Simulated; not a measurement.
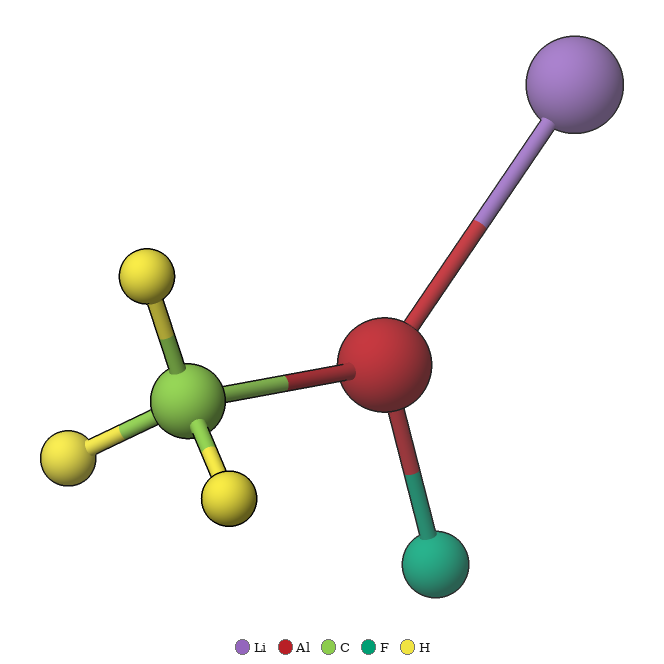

Rendered structure (ball-and-stick style). Every bond is drawn as one stick, whatever its order.

Computed geometry: PBE0-D4/def2-TZVP optimisation. No frequency run is at hand to confirm it as a minimum.

Identify the structure.

The molecule is CH₃AlFLi. This geometry has Cs symmetry. Coordination: 1 Al trigonal planar; 1 C tetrahedral.

More results for the same structure follow; atom numbers are the same in all pictures, views and colours differ.

## Geometry

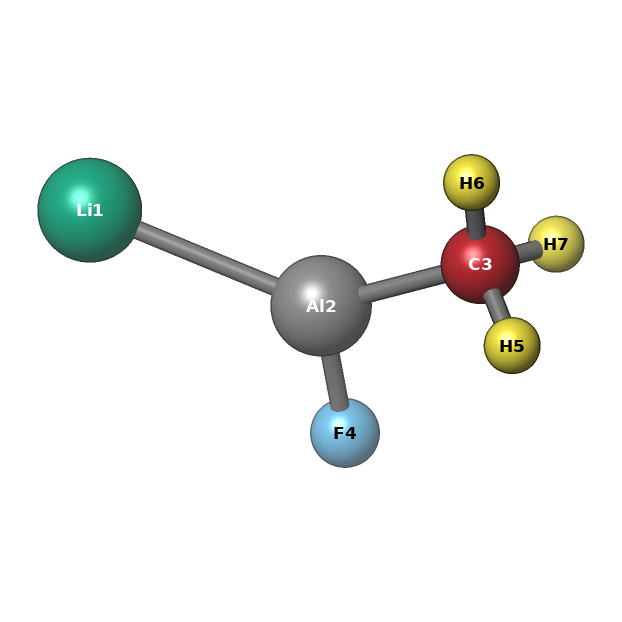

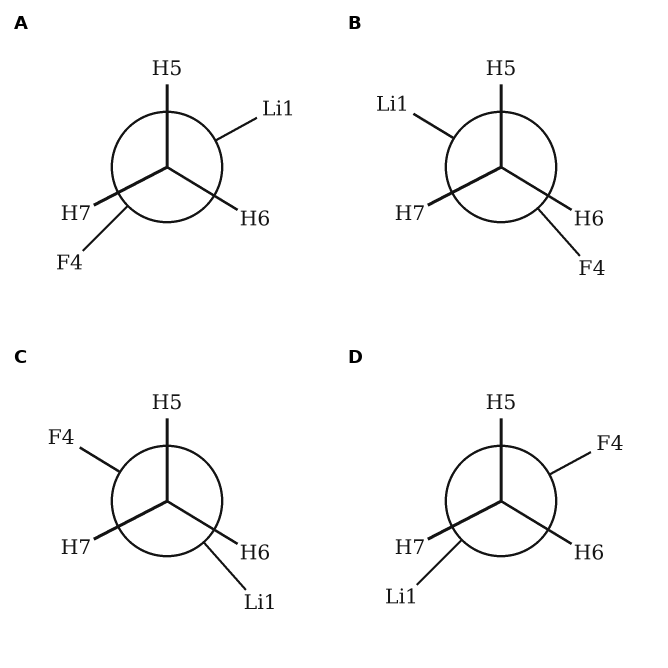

Atoms fade into the background with distance from the viewer. Bonds that would overlap in a projection are set slightly apart. No frequency run is at hand to confirm it as a minimum.

**Which Newman projection shows the view along C3–Al2, with C3 in front?**

C. The torsion angle H5–C3–Al2–F4 is −58°, synclinal (gauche).

## Dipole moment

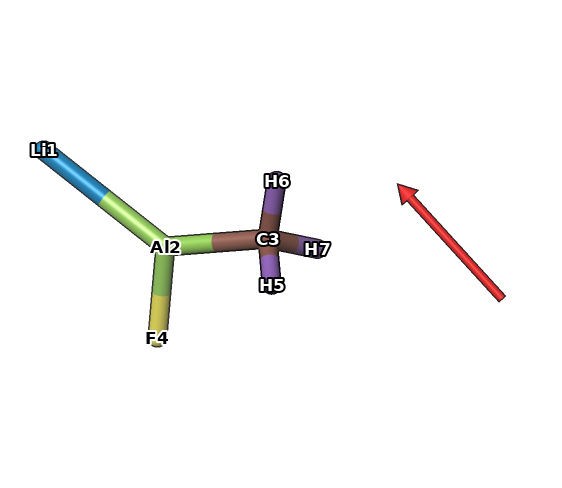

The arrow beside the molecule shows the direction of the dipole moment, from the negative to the positive end (its length means nothing). No frequency run is at hand to confirm it as a minimum. Method: RKS PBE0-D4/def2-TZVP.

**Estimate the dipole moment.**

6.86 D; it points from the side of H5, H7 to the side of Li1 (the outermost atoms at the two ends).

## Charges

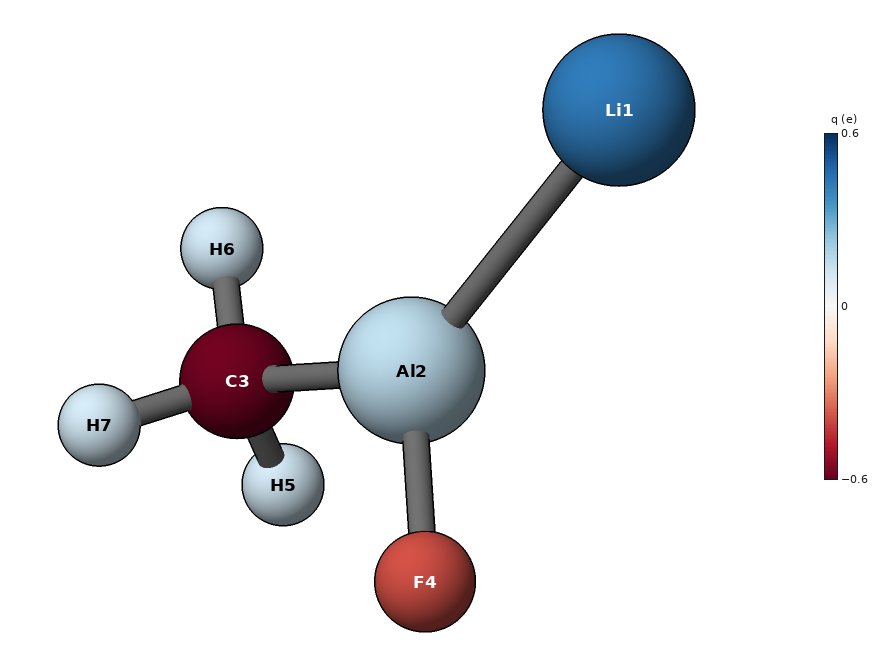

Atoms are coloured by their Mulliken charges. No frequency run is at hand to confirm it as a minimum. Properties computed with RKS PBE0-D4/def2-TZVP.

List the Mulliken charges.

```tsv
atom	value (e)
Li1	0.43
Al2	0.16
C3	−0.58
F4	−0.38
H5	0.13
H6	0.13
H7	0.12
```

## Electronic properties

No frequency run is at hand to confirm it as a minimum. Method: RKS PBE0-D4/def2-TZVPP.

**Estimate the LUMO energy (Kohn–Sham orbital).**

−1.43 eV.

**What is the HOMO energy (Kohn–Sham orbital)?**

−5.06 eV.

**Give the dispersion correction at this level.**

−7.8 kJ/mol.

Mulliken values depend strongly on the basis set and can even reverse the polarity of a bond.

Wall-clock times with 7 atoms in the input: PBE0-D4/def2-TZVPP, 2 s; PBE0-D4/def2-TZVP, 41 s. They ran on 2 threads of Arm Neoverse V2. Launch command: `dft run in.yaml --threads 2 --pin off --events-out ev --progress --plain --max-ram 4352MiB`. Each time covers all that its run computed. The hosts were shared, so the times are rough. The program was a development build.
